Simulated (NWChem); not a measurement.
# Run report: GaH₃, single-point calculation

System: GaH₃.
Method: B97-D/6-31G*, RKS, dispersion own D2 (NWChem 7.3.0).

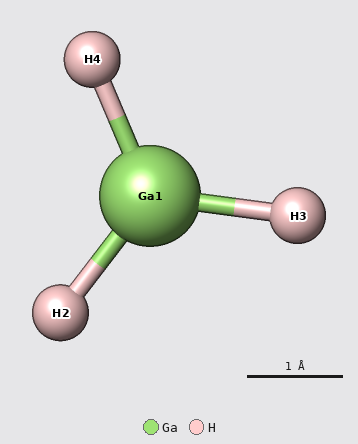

The input geometry (ball-and-stick view, seen on its broad side; atoms are numbered from 1 in the order of the input). Sticks mark near contacts. Bond lengths as drawn: Ga–H 1.57 Å.

### Input file
```
start test
title "GaH3"
memory 2200 mb
charge 0

geometry noautosym nocenter noautoz
  Ga    -2.821970    -3.881250    -0.131480
  H     -2.766830    -2.823250    -1.288020
  H     -4.145690    -4.081710     0.685500
  H     -1.552620    -4.736880     0.209680
end

basis spherical bse
  Ga library 6-31G*
  H library 6-31G*
end

dft
  xc becke97-d
  mult 1
  grid fine
  convergence energy 1e-08
  iterations 100
  mulliken
  print low
end

task dft energy
```

Machine: 1 thread of AMD EPYC (Zen 5), 16 GiB of memory available, shared host.

Command:
```bash
nwchem test.nw > test.out
```

### What the program printed
```
Northwest Computational Chemistry Package (NWChem) 7.3.0
             --------------------------------------------------------

           Job information
           ---------------

    nwchem branch   = 7.3.0
    use scalapack   = T
    input           = test.nw
    prefix          = test.
    data base       = ./test.db
    status          = startup
    nproc           =        1

           Memory information
           ------------------

    heap     =     72089598 doubles =      550.0 Mbytes
    stack    =     72089595 doubles =      550.0 Mbytes
    global   =    144179200 doubles =     1100.0 Mbytes (distinct from heap & stack)
    total    =    288358393 doubles =     2200.0 Mbytes
    verify   = yes
    hardfail = no

           Directory information
           ---------------------

  0 permanent = .
  0 scratch   = .

                                NWChem Input Module
                                -------------------

                                       GaH3
                                       ----

 Scaling coordinates for geometry "geometry" by  1.889725989
 (inverse scale =  0.529177249)

                             Geometry "geometry" -> ""
                             -------------------------

 Output coordinates in angstroms (scale by  1.889725989 to convert to a.u.)

  No.       Tag          Charge          X              Y              Z
 ---- ---------------- ---------- -------------- -------------- --------------
    1 Ga                  31.0000    -2.82197000    -3.88125000    -0.13148000
    2 H                    1.0000    -2.76683000    -2.82325000    -1.28802000
    3 H                    1.0000    -4.14569000    -4.08171000     0.68550000
    4 H                    1.0000    -1.55262000    -4.73688000     0.20968000

      Atomic Mass
      -----------

      Ga                68.925700
      H                  1.007825

 Effective nuclear repulsion energy (a.u.)      31.9626019453

            Nuclear Dipole moment (a.u.)
            ----------------------------
        X                 Y               Z
 ---------------- ---------------- ----------------
  -181.3120465428  -249.3693563914    -8.4446563197

            XYZ format geometry
            -------------------
     4
 geometry
 Ga                   -2.82197000    -3.88125000    -0.13148000
 H                    -2.76683000    -2.82325000    -1.28802000
 H                    -4.14569000    -4.08171000     0.68550000
 H                    -1.55262000    -4.73688000     0.20968000

 ==============================================================================
                                internuclear distances
 ------------------------------------------------------------------------------
       center one      |      center two      | atomic units |  angstroms
 ------------------------------------------------------------------------------
    2 H                |   1 Ga               |     2.96391  |     1.56844
    3 H                |   1 Ga               |     2.96384  |     1.56840
    4 H                |   1 Ga               |     2.96376  |     1.56836
 ------------------------------------------------------------------------------
                         number of included internuclear distances:          3
 ==============================================================================

 ==============================================================================
                                 internuclear angles
 ------------------------------------------------------------------------------
        center 1       |       center 2       |       center 3       |  degrees
 ------------------------------------------------------------------------------
    2 H                |   1 Ga               |   3 H                |   120.00
    2 H                |   1 Ga               |   4 H                |   120.00
    3 H                |   1 Ga               |   4 H                |   120.00
 ------------------------------------------------------------------------------
                            number of included internuclear angles:          3
 ==============================================================================

                      Basis "ao basis" -> "" (spherical)
                      -----
  [basis functions not shown]

 Summary of "ao basis" -> "" (spherical)
 ------------------------------------------------------------------------------
       Tag                 Description            Shells   Functions and Types
 ---------------- ------------------------------  ------  ---------------------
 Ga                          6-31G*                 12       32   5s4p3d
 H                           6-31G*                  2        2   2s

                                 NWChem DFT Module
                                 -----------------

                                       GaH3

  Caching 1-el integrals
   Time after variat. SCF:      0.2

     ---------------------------------------------
      Total Density - Mulliken Population Analysis
     ---------------------------------------------

    Atom       Charge   Shell Charges
 -----------   ------   -------------------------------------------------------
    1 Ga  31    30.75   2.00  2.00  6.00  2.00  5.99  1.19  1.17  0.12  0.20  6.83  2.97  0.27
    2 H    1     1.08   0.47  0.61
    3 H    1     1.08   0.47  0.61
    4 H    1     1.08   0.47  0.61
   Time prior to 1st pass:      0.2

           Memory utilization after 1st SCF pass:
           Heap Space remaining (MW):       37.14            37143366
          Stack Space remaining (MW):       72.09            72089236

   convergence    iter        energy       DeltaE   RMS-Dens  Diis-err    time
 ---------------- ----- ----------------- --------- --------- ---------  ------
 d= 0,ls=0.0,diis     1  -1927.2710961483 -1.96D+03  1.72D-02  1.26D-01     0.6
 d= 0,ls=0.0,diis     2  -1927.2859978802 -1.49D-02  6.11D-03  3.63D-02     0.9
 d= 0,ls=0.0,diis     3  -1927.2878767973 -1.88D-03  8.60D-04  2.75D-02     1.3
 d= 0,ls=0.0,diis     4  -1927.2891318962 -1.26D-03  8.12D-04  2.82D-04     1.6
 d= 0,ls=0.0,diis     5  -1927.2891923305 -6.04D-05  2.51D-05  8.33D-07     2.0
 d= 0,ls=0.0,diis     6  -1927.2891925147 -1.84D-07  2.23D-06  1.51D-08     2.3
 d= 0,ls=0.0,diis     7  -1927.2891925161 -1.47D-09  6.99D-08  6.90D-12     2.7

         Total DFT energy =    -1927.289192516128
      One electron energy =    -2749.308905853884
           Coulomb energy =      867.179531412142
    Exchange-Corr. energy =      -77.121881131403
 Nuclear repulsion energy =       31.962601945269

    Dispersion correction =       -0.000538888253

 Numeric. integr. density =       33.999998216359

     Total iterative time =      2.5s

     ---------------------------------------------
      Total Density - Mulliken Population Analysis
     ---------------------------------------------

    Atom       Charge   Shell Charges
 -----------   ------   -------------------------------------------------------
    1 Ga  31    31.14   2.00  2.00  6.00  2.00  6.00  1.34  1.53  0.04  0.14  6.86  2.86  0.37
    2 H    1     0.95   0.49  0.47
    3 H    1     0.95   0.49  0.47
    4 H    1     0.95   0.49  0.47

     -------------------------------------------
      Total Density - Lowdin Population Analysis
     -------------------------------------------

    Atom       Charge   Shell Charges
 -----------   ------   -------------------------------------------------------
    1 Ga  31    31.01   2.00  2.00  6.00  1.98  5.92  0.92  1.38  0.29  0.42  6.66  3.01  0.45
    2 H    1     1.00   0.46  0.54
    3 H    1     1.00   0.46  0.54
    4 H    1     1.00   0.46  0.54

 Task  times  cpu:        2.7s     wall:        2.7s
 Total times  cpu:        2.7s     wall:        2.7s
```

### Key numbers

- outcome: converged
- total energy: −1927.289193 hartree
- dispersion energy: −0.000539 hartree
- wall time: 3.3 s
- peak memory: 0.11 GiB
